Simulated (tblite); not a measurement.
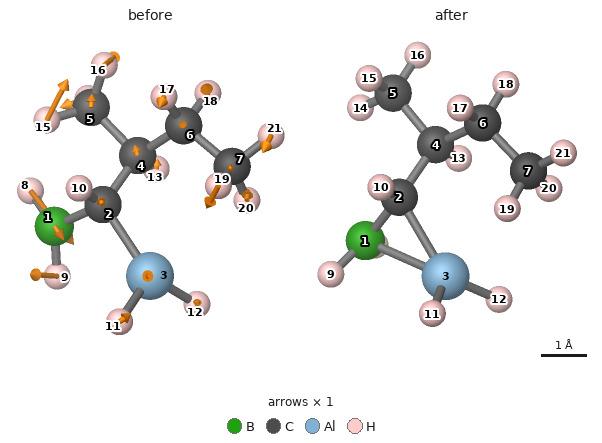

The structure of C$_{5}$H$_{14}$AlB before (left) and after (right) a relaxation, at one scale. The orange arrows give the displacements, at their true length.

A ball-and-stick model, seen at a tilt.

All numbers below come from tblite 0.8.0, GFN2-xTB geometry optimisation, gas phase. 

**Summarise the run.**

The energy falls by 36.5 kcal/mol in 101 geometry steps. The atom that moves furthest after the best rigid fit is H8 (1.61 Å). Largest moves by element: H 1.61 Å, B 0.39 Å, Al 0.34 Å, C 0.32 Å. Some distances before and after: B1–Al3 2.872 → 2.304 Å, Al3–H19 2.794 → 2.286 Å, C2–Al3 1.979 → 2.072 Å, B1–C2 1.587 → 1.511 Å. Among the angles between lasting bonds that change: B1–C2–Al3 106.8° → 78.3°, B1–C2–C4 106.7° → 124.1°, B1–C2–H10 108.3° → 117.8°. Among other motions, torsion angles change about C4–C5 by about 60°.

Timing: the GFN2-xTB geometry optimisation behind this (21 atoms in its input) needed 0.85 s of wall time on one thread of Intel Xeon Platinum 8581C, with a peak memory of 0.18 GiB. The host was shared, so the time is rough.
